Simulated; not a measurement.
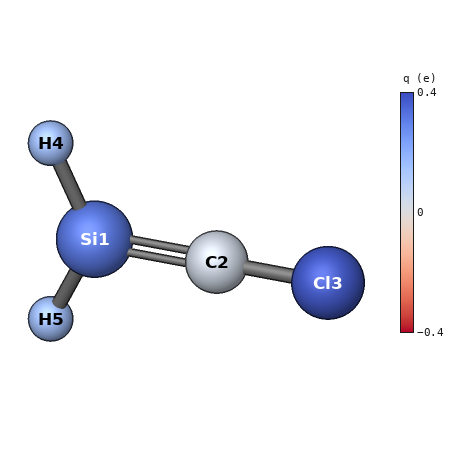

Atoms are coloured by their Mulliken charges. Charge +1, singlet. Computed geometry: PBE0-D4/def2-TZVP optimisation. No frequency run is at hand to confirm it as a minimum. Method: RKS PBE0-D4/def2-TZVP.

List the Mulliken charges.

| atom | value (e) |
| --- | --- |
| Si1 | 0.31 |
| C2 | 0.03 |
| Cl3 | 0.37 |
| H4 | 0.15 |
| H5 | 0.15 |

Mulliken values depend strongly on the basis set and can even reverse the polarity of a bond.

Time and hardware: the PBE0-D4/def2-TZVP relaxation behind this (5 atoms in its input) took 13 s (wall time) on 2 threads of Arm Neoverse V1. The host was shared with other jobs. The program was a development build.
